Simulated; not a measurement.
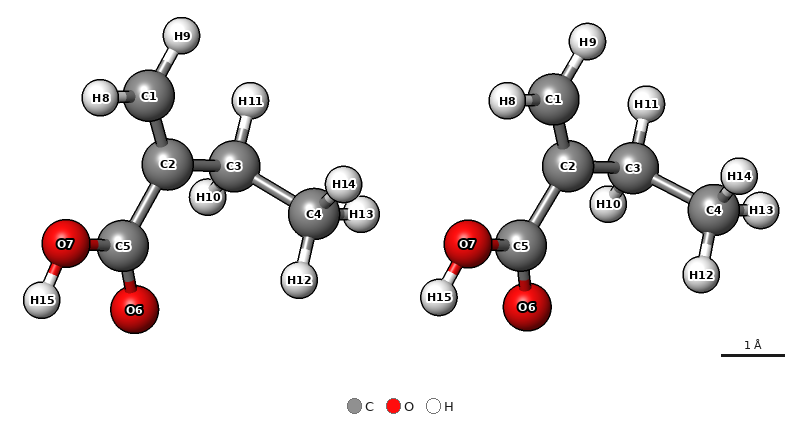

Two geometries of C$_{5}$H$_{8}$O$_{2}$ (coarse preliminary run), drawn at one scale. One is the start of a relaxation, the other its converged end. A ball-and-stick model, seen from a free direction.

Computed with RKS PBE-D4/def2-SVP. Set-up: force threshold 0.03 eV/Å; at most 200 steps.

Which one is relaxed?

Answer. The left one is the relaxed one. The start comes from a force field. Over 7 accepted moves (8 points after the start) the energy falls by 2.75 kcal/mol. Largest force component: 1.4 eV/Å at the start, 0.024 eV/Å at the end. The line search rejected the trial step at point 7 of the run, counted from 0. The largest move after the best rigid fit is that of O6, 0.16 Å. By element the largest moves are O 0.16 Å, H 0.15 Å, C 0.10 Å. Near-neighbour distances that change, for instance: C1–H8 1.076 → 1.099 Å, C1–C2 1.329 → 1.351 Å, C3–H10 1.091 → 1.110 Å, C5–O7 1.343 → 1.360 Å. Bond angles that change, for instance: C5–O7–H15 109.4° → 104.6°, C2–C3–C4 110.6° → 113.1°. The run took about 40 core-seconds on a shared host.

Hardware used: 2 threads of AMD EPYC 7R13. The machine was shared, and the program was a development build.
